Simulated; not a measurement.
**Ni₆Ir₃Pt₅Au₂: density-of-states calculation (part 1 of 3)**

- system: Ni₆Ir₃Pt₅Au₂ (P1, 16 atoms in the cell)
- method: DFT PBE, scalar-relativistic, plane waves, PAW, spin-polarised

The structure was built on a prototype by a generator; it need not be a known phase. It belongs to a series of runs on one base structure; here: elements placed on the fcc lattice with unlike neighbours, relaxed. Figures and captions count atoms from 1; the log counts them from 0 in places.

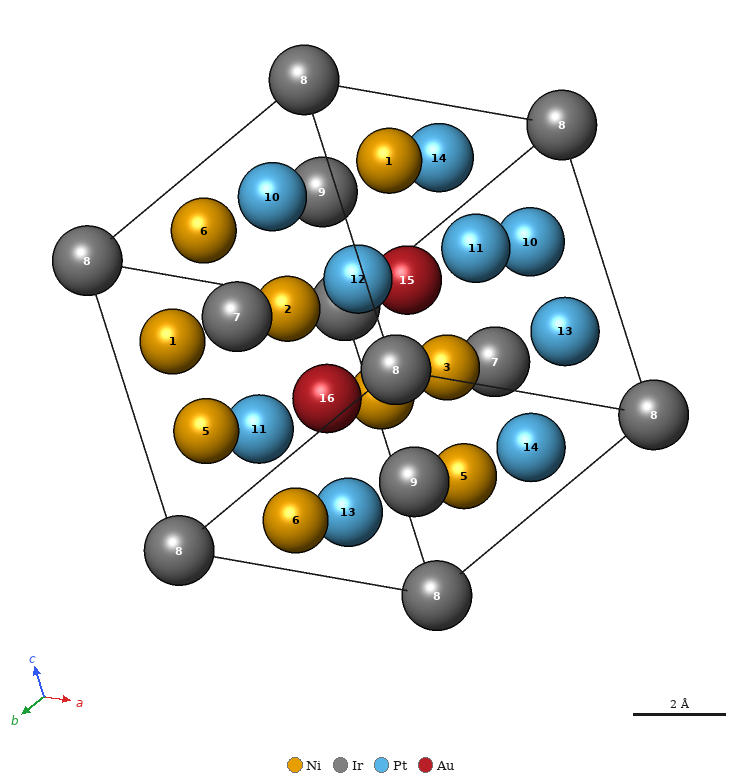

**Figure 1.** The structure as given in the input (spheres-only view of the cell of the calculation, seen at an oblique angle; atoms are numbered from 1 in the order of the input). An atom can appear more than once, as a periodic image.

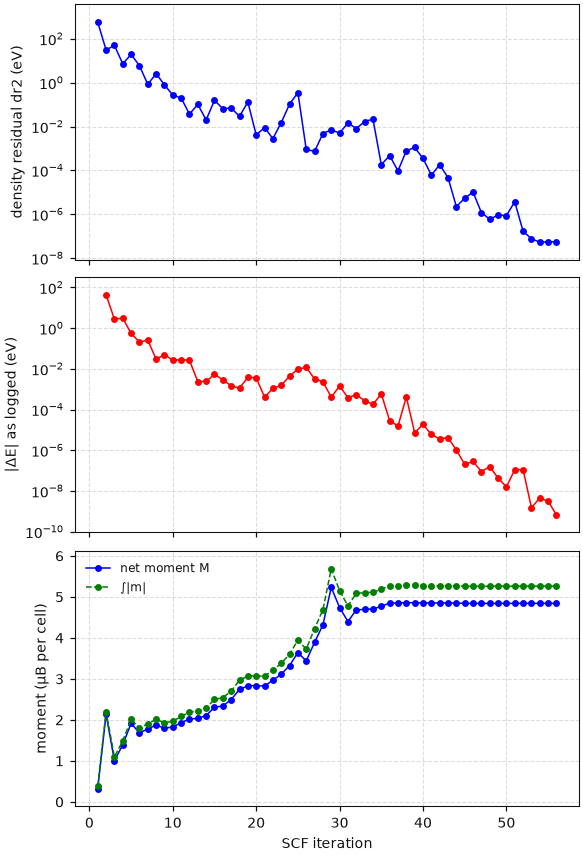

**Figure 2.** Convergence of the self-consistent field: density residual dr2, size of the energy change and magnetic moment against the SCF iteration. The residual falls unevenly and jumps up by a factor of two or more 17 times on the way down. The net moment goes from 0.3 to 4.8 μB per cell.

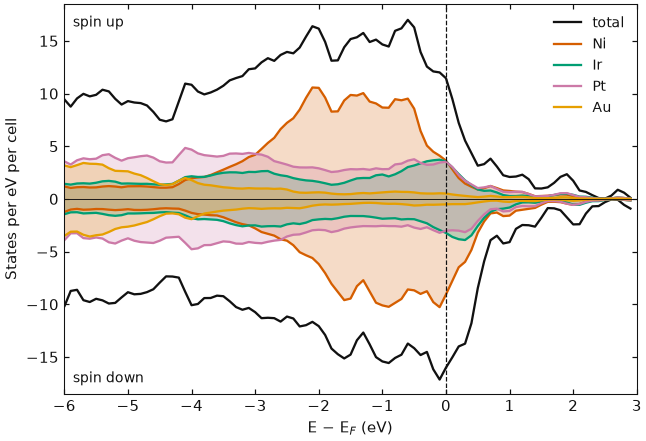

**Figure 3.** Density of states (projected on Löwdin-orthogonalised atomic shells), with energies from the Fermi level. There are states at the Fermi level: a metal at this level of theory.

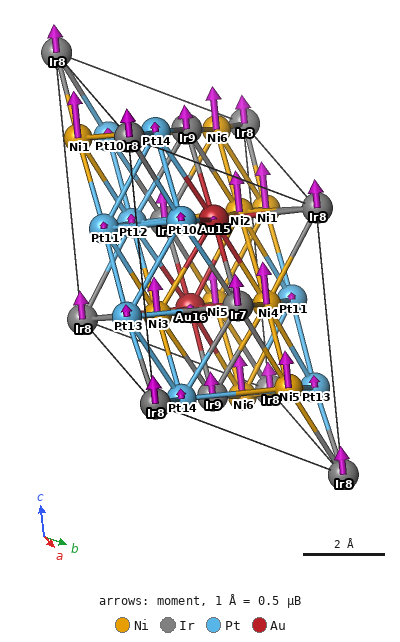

**Figure 4.** Magnetic moments of the sites as pink arrows (ball-and-stick view of the cell of the calculation, seen slightly off an axis; atoms are numbered from 1 in the order of the input); small moments hardly show. The run is collinear, so the axis drawn is arbitrary. Site moments: Ni1 (0.59 μB); Ni6 (0.55 μB); Ni4 (0.54 μB); Ni2 (0.52 μB); Ni3 (0.48 μB); Ni5 (0.47 μB); Ir7 (0.41 μB), among others. They are counted near the atoms and needn't add up to the moment of the cell.

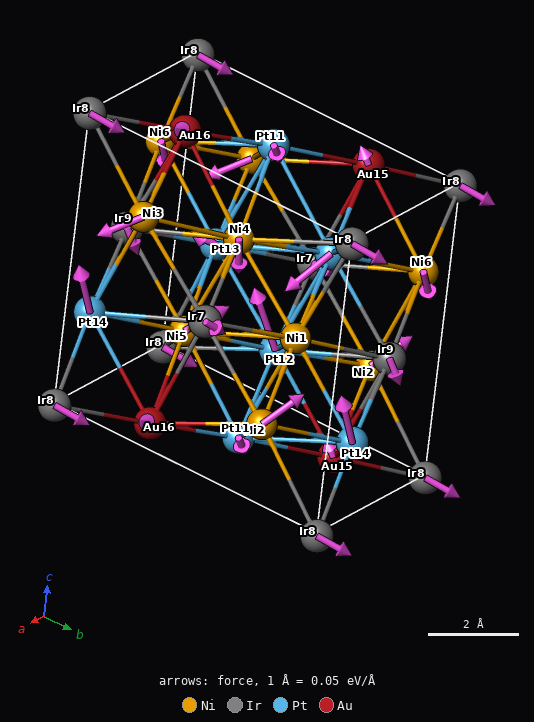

**Figure 5.** Forces on the atoms as pink arrows (ball-and-stick view of the cell of the calculation, set on other vectors, seen slightly off an axis; atoms are numbered from 1 in the order of the input); the smallest are left out. The largest act on Pt12 (0.09 eV/Å); Pt10, Pt14 (0.07 eV/Å); Ni2, Ni3, Ni5 (0.06 eV/Å); Ni4, Ni6 (0.05 eV/Å), among others. The geometry is not a stationary point of this energy.

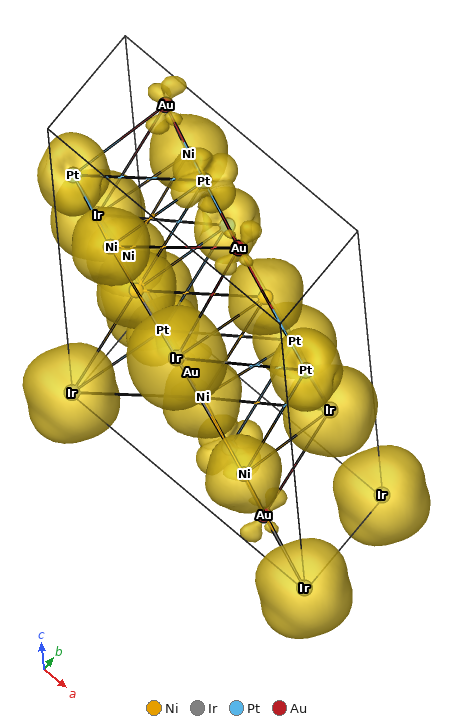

**Figure 6.** Isosurface of the spin density (up minus down) at +0.03 e/Å³ (yellow), seen slightly off an axis. Sticks mark near contacts. The outline is the cell set on symmetry axes. The cell of the calculation (16 atoms) carries 4.8 μB net. In a PAW calculation such maps are meaningful between the atoms, not at the nuclei.

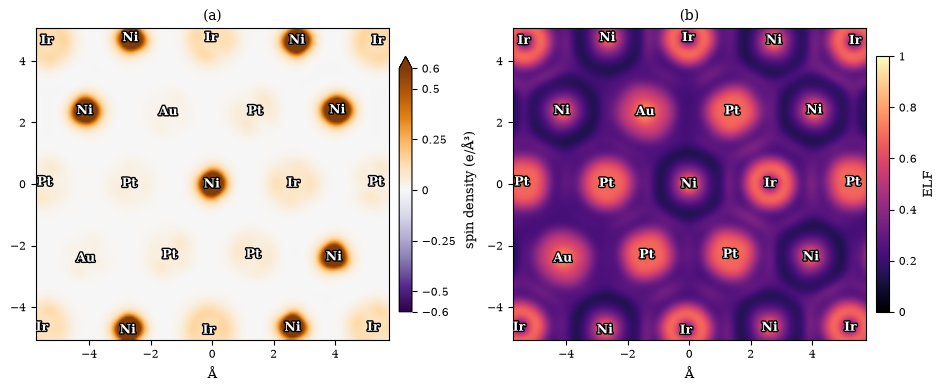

**Figure 7.** (a) spin density (up minus down); (b) electron localisation function on the (111) plane of the conventional cell. Ni–Ir (2.59 Å): the ELF is about 0.35 at the midpoint; no shared electron pair. Ni–Pt (2.62 Å): the ELF is about 0.30 at the midpoint (no shared electron pair). Pt–Au (2.65 Å): the ELF is about 0.30 at the midpoint; no localised pair between them. Ir–Pt (2.65 Å): the ELF is about 0.35 at the midpoint; no shared electron pair. Ir–Au (2.65 Å): the ELF is about 0.30 at the midpoint; no shared electron pair. The strong features right at Ni, Ir, Pt and Au lie inside the PAW spheres (semicore, d or f shells) and say nothing about bonding. The cell of the calculation (16 atoms) carries 4.8 μB net.

The input that produced these results follows, with the program's output.

Input:
```yaml
crystal:
  lattice:
    - [-3.870713, 3.855489, -3.763413]
    - [3.860829, 3.851766, 3.769575]
    - [3.876597, -3.861651, -3.775458]
  atoms:
    - { symbol: Ni, position: [0.2450869252, 0.992278142, 0.7537277857], spin: 0.45 }
    - { symbol: Ni, position: [0.4935278569, 0.7554492202, 0.757608843], spin: 0.34 }
    - { symbol: Ni, position: [0.4986275472, 0.2454844728, 0.2378399779], spin: 0.28 }
    - { symbol: Ni, position: [0.7688243371, 0.7582462544, 0.4996270808], spin: 0.4 }
    - { symbol: Ni, position: [0.9969122921, 0.7521272301, 0.2563374905], spin: 0.28 }
    - { symbol: Ni, position: [0.2543674432, 0.7582640854, 0.9919129628], spin: 0.41 }
    - { symbol: Ir, position: [0.0044258439, 0.514161963, 0.5037122127], spin: 0.26 }
    - { symbol: Ir, position: [0.0121912946, 0.0027243166, 0.0028301404], spin: 0.26 }
    - { symbol: Ir, position: [0.5058551251, 0.5039192364, 0.0056009736], spin: 0.2 }
    - { symbol: Pt, position: [0.0051750562, 0.2469396721, 0.7511306559] }
    - { symbol: Pt, position: [0.4941888188, 0.9985376326, 0.4943965769] }
    - { symbol: Pt, position: [0.2453601195, 0.2436160681, 0.5021687004] }
    - { symbol: Pt, position: [0.7413294915, 0.9891429145, 0.239804302] }
    - { symbol: Pt, position: [0.7404384949, 0.246507144, 9.03272e-05] }
    - { symbol: Au, position: [0.7538112329, 0.5162478234, 0.747899221] }
    - { symbol: Au, position: [0.2669832344, 0.513784583, 0.262001687] }
basis:
  ecutwfc: 420
kpoints:
  mp_grid: { grid: [5, 5, 5] }
hamiltonian:
  xc: pbe
scf:
  occupations: { method: gaussian, width: 0.1 }
  lower_state_search: "off"
  n_extra_bands: 9
output:
  forces: true
  stress: true
  eigenvalues: true
  populations: true
  dos:
    method: { smearing: { sigma: 0.1, scheme: gaussian } }
    projected: true
    de: 0.02
  write_density: true
  write_potential: true
  elf: true
  volumetric_format: npy
magnetization:
  spin_polarized: true
```

Launch command:
```bash
dft run input.yaml --threads 4 --pin off --max-ram 9216MiB --backend cpu --events-out ev --progress --plain --runs-dir out
```

What the program printed:
```
Warning: the band count 153 (scf.n_extra_bands) hosts the net moment |M| = 2.8800 μB (N_el = 287) but caps the reachable moment at 2·n_bands − N_el = 19.0000 μB, below the 174 bands that the automatic rule leaves for it — a moment growing past the seed, or the majority channel's smearing tail, pins there with fewer empty majority states than that count leaves; raise or omit scf.n_extra_bands unless the cap is intended
scf.n_extra_bands = 9 over 144 filled bands (N_el = 287.0): the run solves 153 bands
Engine: dft, x86_64-unknown-linux-gnu
Pseudopotentials: kind: paw
Pseudopotential: Ni, paw, valence charge 18, recommended cutoff 420 eV (normal), Ni.paw
Pseudopotential: Ir, paw, valence charge 17, recommended cutoff 420 eV (normal), Ir.paw
Pseudopotential: Pt, paw, valence charge 18, recommended cutoff 420 eV (normal), Pt.paw
Pseudopotential: Au, paw, valence charge 19, recommended cutoff 420 eV (normal), Au.paw
Functional definition: PBE
  parameter kappa = 0.804
  parameter beta = 0.06672455060314922
  exchange = pbe_x(kappa = kappa, mu = beta*pi^2/3)
  correlation = pbe_c(beta = beta)
Crystal: 16 atoms, lattice volume = 224.787 Å³
Basis set: ecut = 420 eV, 4353 PW (Γ), exchange–correlation on 90×90×90 points (8 copies of the dense FFT grid, shifted against one another)
Bands: 153, of which v1, the nominal top of the filled ones, is band 144 counted from 1 (143 counted from 0)
Symmetry: 1 space group operations
Space group: P1 (ITA 1), of the structure as read, at distance tolerance 6.1e-5 Å
Magnetic group: BNS 1.1 (UNI 1), of the structure as read, at distance tolerance 6.1e-5 Å
k-points: 63 of 125 (time reversal used)
Non-local potential: Ni, projectors of the file, l = 0: 3, l = 1: 2, l = 2: 3, l = 3: 1
Non-local potential: Ir, projectors of the file, l = 0: 3, l = 1: 2, l = 2: 2, l = 3: 1
Non-local potential: Pt, projectors of the file, l = 0: 3, l = 1: 2, l = 2: 2, l = 3: 1
Non-local potential: Au, projectors of the file, l = 0: 3, l = 1: 2, l = 2: 2, l = 3: 1
PAW form: soft (Blöchl's): semilocal exchange-correlation on the pseudo side does not see the compensation charge
PAW one-centre angular grid: Ni, 590 points (default); XC on 64 Gauss nodes
PAW one-centre angular grid: Ir, 590 points (default); XC on 64 Gauss nodes
PAW one-centre angular grid: Pt, 590 points (default); XC on 64 Gauss nodes
PAW one-centre angular grid: Au, 590 points (default); XC on 64 Gauss nodes
Initial density: superposition of atomic densities (chi_scale 0.1, normalization cell, long waves kept (reshape's long-wave potential 0.04 eV rms))
Starting moments: Σ|m| = 2.88 μB on 9 of 16 sites
Initial wavefunctions: pseudopotential atomic-orbital guess
Functional: x = pbe(κ = 0.804, μ = 0.2195149727645171), c = pbe(β = 0.06672455060314922)
```

Timing: the PBE single point behind this (16 atoms in its input) took 11 min (wall time) on 4 threads of Intel Xeon Platinum 8488C (Sapphire Rapids), with a peak memory of 3.4 GiB. The machine was shared, so the time is rough. The program was a development build.
